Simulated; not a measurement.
**BCCD(T)/cc-pVDZ run of GaNH2F2 (SMILES [NH2][Ga]([F])[F])**

Aim: the energy change on altering one bond length of GaNH2F2 at BCCD(T)/cc-pVDZ, from 2 runs. 

The results are computed with an electronic-structure code.

62 further runs of the same task are left out: 1 that didn't finish, 61 set aside as unsound or not needed. Runs told in other sessions of the task aren't counted.

### Step 1. Starting point

The species is GaNH2F2 (6 atoms), meant as a singlet with charge 0. SMILES: `[NH2][Ga]([F])[F]`. The shape is that of a PBE0-D4/def2-TZVP optimisation.

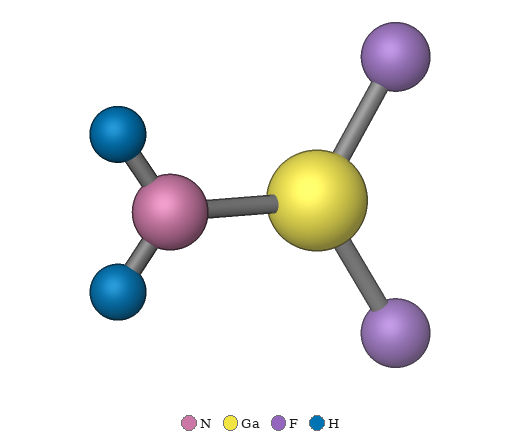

Viewed from a chosen angle; nitrogen pink, gallium yellow, fluorine purple, hydrogen blue.

### Step 2. The energy at BCCD(T)/cc-pVDZ

in.yaml

```yaml
crystal:
  periodic: [false, false, false]
  atoms:
    - {symbol: N, position_ang: [-0.297500, 0.963700, -0.172700]}
    - {symbol: Ga, position_ang: [0.284200, -0.715300, 0.042000]}
    - {symbol: F, position_ang: [1.685000, -1.101600, 0.997700]}
    - {symbol: F, position_ang: [-0.455300, -2.067700, -0.763400]}
    - {symbol: H, position_ang: [0.025100, 1.704800, 0.425700]}
    - {symbol: H, position_ang: [-1.199500, 1.152100, -0.575400]}
basis:
  gaussian:
    orbitals: cc-pVDZ
correlation:
  method: bccd_t
  frozen_orbitals: {F: 1, Ga: 9, H: 0, "N": 1}
accuracy: high
scf:
  omitted_lower_state_checks: [cluster_reference, increment]
```

Started as:

```console
$ dft run in.yaml --threads 1 --pin off --max-ram 3480MiB --events-out events.jsonl --progress --plain --runs-dir runs
```

Standard output (excerpt; [...] marks lines left out):

```text
Warning: RAYON_NUM_THREADS=1 ignored (pool sized by the plan → 1); use --threads N
Functional definition: HF
  name "HF"
[...]
1729 factors; integrals over basis functions are off by at most 4.6e-9 eV
[...]
mean field -59261.64692746 eV, -2177.8253555973 hartree, gradient 7.9e-8 eV, S^2 0.000000; 0 other end points of the search recorded, 0 dependent functions left out
12 core orbitals not correlated: weight in the atoms' cores, before any rotation towards them, 1.000 or more for the frozen orbitals, at most 0.000 for the correlated occupied ones
reference -59261.64692746 eV, -2177.8253555973 hartree; 17, 17 occupied and 50, 50 virtual orbitals, 1729 factors
second order -17.17224745 eV of doubles, -0.00000000 eV of singles
cycle   1  -17.03464289 eV  change    1.4e-1 eV  update   1.0e-1
[...]
cycle  22  -17.48165704 eV  change    1.6e-9 eV  update   1.1e-9
perturbative correction -0.40909129 eV, -0.0150338276 hartree
Total energy: -59279.53767580 eV, -2178.4828284718 hartree
Checks for a lower state left out: cluster_reference, increment
```

Wall time 23 s (1 thread of Arm Neoverse V1, shared host); peak memory 0.51 GiB.

### Step 3. The distorted shape

in.yaml

```yaml
crystal:
  periodic: [false, false, false]
  atoms:
    - {symbol: "N", position_ang: [0.589879, 2.586542, 0.793757]}
    - {symbol: Ga, position_ang: [1.171579, 0.907542, 1.008457]}
    - {symbol: F, position_ang: [2.572379, 0.521242, 1.964157]}
    - {symbol: F, position_ang: [-0.455300, -2.067700, -0.763400]}
    - {symbol: H, position_ang: [0.912479, 3.327642, 1.392157]}
    - {symbol: H, position_ang: [-0.312121, 2.774942, 0.391057]}
basis:
  gaussian: {orbitals: cc-pVDZ}
correlation: {method: bccd_t, frozen_orbitals: {F: 1, Ga: 9, H: 0, "N": 1}}
accuracy: high
scf: {omitted_lower_state_checks: [cluster_reference, increment]}
```

Started as:

```console
$ dft run in.yaml --threads 1 --pin off --max-ram 3480MiB --events-out events.jsonl --progress --plain --runs-dir runs
```

Standard output:

```text
Warning: RAYON_NUM_THREADS=1 ignored (pool sized by the plan → 1); use --threads N
[... 12 lines left out ...]
12 core orbitals not correlated: weight in the atoms' cores, before any rotation towards them, 1.000 or more for the frozen orbitals, at most 0.000 for the correlated occupied ones
[... 89 lines left out ...]
WARN: these amplitudes may be one of several solutions (largest doubles amplitude 0.49, level shift 4.95 eV)
Total energy: -59274.30163330 eV, -2178.2904074590 hartree
Checks for a lower state left out: cluster_reference, increment
```

Run time: 82 s. Hardware: 1 thread of Arm Neoverse V1, shared host; peak memory 0.5 GiB.

### Step 4. What came out

At BCCD(T)/cc-pVDZ, 12 core orbitals frozen:

| quantity | value |
| --- | --- |
| first shape: total energy | -2178.48283 Eh |
| first shape: correlation energy (12 core orbitals frozen) | -657.5 mEh |
| first shape: (T) correction | -15.03 mEh |
| distorted shape: total energy | -2178.29041 Eh |
| distorted shape: correlation energy (12 core orbitals frozen) | -731.8 mEh |
| distorted shape: (T) correction | -39.26 mEh |
| energy change with the Ga2–F4 bond stretched from 1.739 to 3.826 Å | 5.236 eV |

**Reading.** With the Ga2–F4 bond stretched from 1.739 to 3.826 Å the energy rises by 5.24 eV (121 kcal/mol). The first shape isn't relaxed at this level, so the change isn't measured from a minimum. A restricted reference can't describe the breaking bond well at this length. The triples (first shape) make up 2.3 % of the correlation energy. The restricted solution (distorted shape) is unstable to spin breaking: an unrestricted one lies lower. The triples (distorted shape) make up 5.4 % of the correlation energy.
